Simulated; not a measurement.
# Neighbours in PtGe, shell by shell

PtGe (space group Pm3̄m, No. 221), with a = 3.157 Å. Cell and atoms were relaxed with r²SCAN.

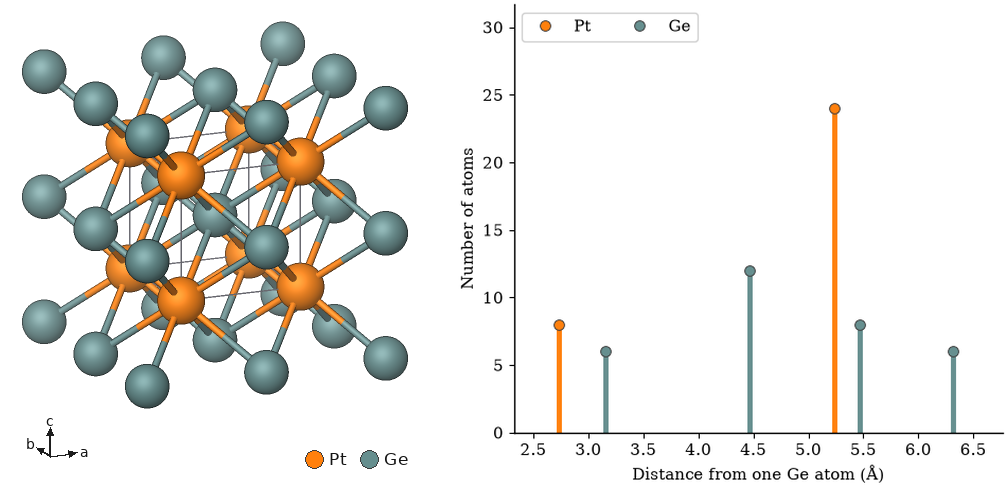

Counting outward from one Ge, the atoms come in shells: 8 Pt at 2.73 Å, 6 Ge at 3.16 Å, 12 Ge at 4.46 Å and 24 Pt at 5.24 Å. A pair distribution function has its peaks at these distances, each broadened by the atoms' motion. The nearest other Ge atoms lie 3.16 Å away, 1.15 times as far as the first shell.

| distance (Å) | element | atoms |
| --- | --- | --- |
| 2.734 | Pt | 8 |
| 3.157 | Ge | 6 |
| 4.465 | Ge | 12 |
| 5.236 | Pt | 24 |
| 5.468 | Ge | 8 |
| 6.314 | Ge | 6 |

The structure was constructed for the calculation and doesn't come from an experiment.

Run time: 17 s on 4 threads of Arm Neoverse N1, shared host (cell relaxation, r2SCAN, GePt, 2 atoms, k-mesh 14×14×14, cutoff 500 eV).
